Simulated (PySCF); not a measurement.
**C2H10GeO2Si: density, localisation and related maps**

Input file:

```
{"job": {"kind": "uv", "xc": "CAM-B3LYP", "basis": "def2-SVPD", "nstates": 8, "ntriplets": 3}, "charge": 0, "multiplicity": 1}
C     -1.850744     1.129400     0.675132
O     -1.452660    -0.191494     0.488102
Si    -0.222594    -0.726700    -0.428104
C      0.049504    -2.501411     0.148663
O      1.128147     0.167507    -0.234711
Ge     1.940487     1.471156     0.552313
H     -2.410455     1.191523     1.609649
H     -2.487039     1.459947    -0.149914
H     -0.979705     1.797032     0.733327
H     -0.497638    -0.575032    -1.858271
H      0.924018    -2.921246    -0.335216
H     -0.802403    -3.118181    -0.113614
H      0.193574    -2.571081     1.222781
H      1.600170     1.452161     2.016206
H      3.388932     1.200271     0.292618
H      1.470808     2.745091    -0.095405
```

Command:

```sh
OMP_NUM_THREADS=1 python probes_run.py task.json out
```

Geometry: GFN2-xTB.

Computed with CAM-B3LYP/def2-SVPD, SCF density, gas phase (PySCF).

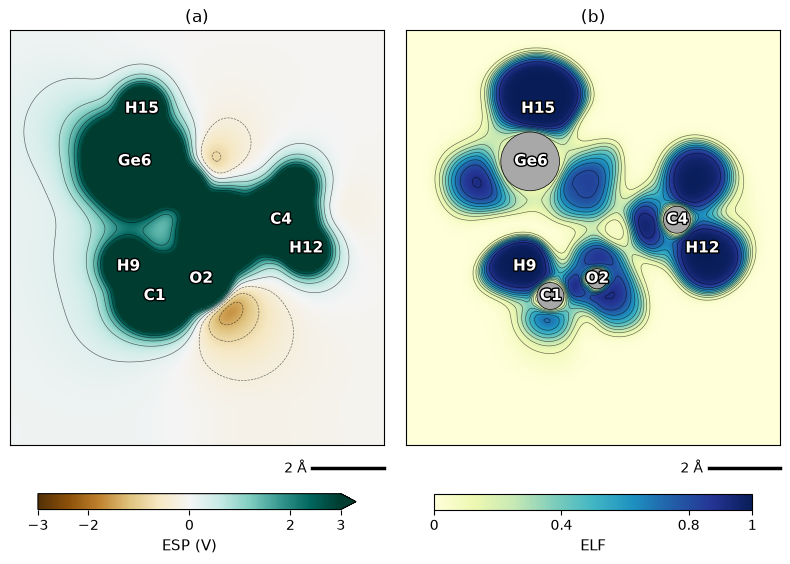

Figure 1. (a) electrostatic potential; (b) ELF on the plane of atoms O2, C1 and H9. Grey discs cover the atomic cores in the ELF map.

> Describe what can be read from this map.

The section cuts through C, O, Ge and H sites. C–O (1.39 Å): the ELF peaks at about 0.90 between the atoms: a shared but strongly polarised pair. C–H (1.08 Å): the ELF climbs to about 1 towards the hydrogen, as it does in any bond to H: a covalent bond by its length. Ge–H (1.50 Å): the ELF climbs to about 1 towards the hydrogen. The ELF also peaks beside O2 and O5, away from the bonds: lone-pair regions. In this plane, outside the dense part of the molecule, the potential is most negative (−1.6 V) near O2.

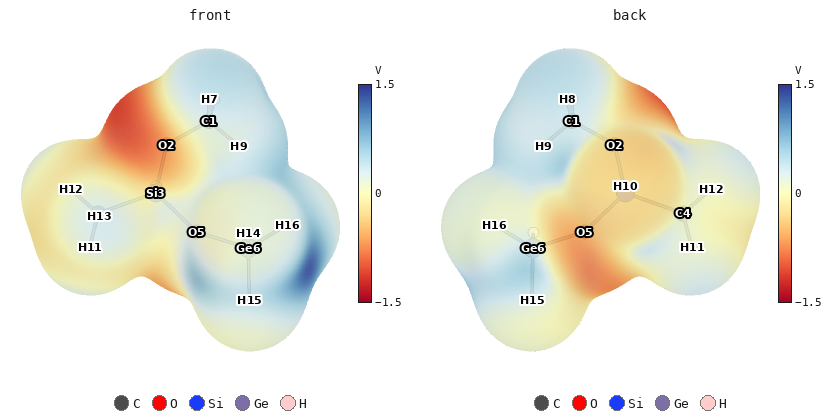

Figure 2. The electrostatic potential painted on the density surface at 0.001 e/bohr³, seen from the front and from behind; red is negative and blue positive.

> Where is the surface potential most negative and most positive?

The most negative region (about −1.1 V, or −25 kcal/mol for a unit charge) lies over O2, the most positive (about +1.3 V, or +30 kcal/mol for a unit charge) over Ge6. O2 is a likely acceptor of a hydrogen bond.

> What dipole moment does the calculation give?

Its dipole moment is 1.46 D.

Time and hardware: the TDDFT CAM-B3LYP/def2-SVPD run behind this (16 atoms in its input) took 83 s (wall time) on one thread of Arm Neoverse V2, with a peak memory of 1 GiB. The host was shared with other jobs, which can slow a run.
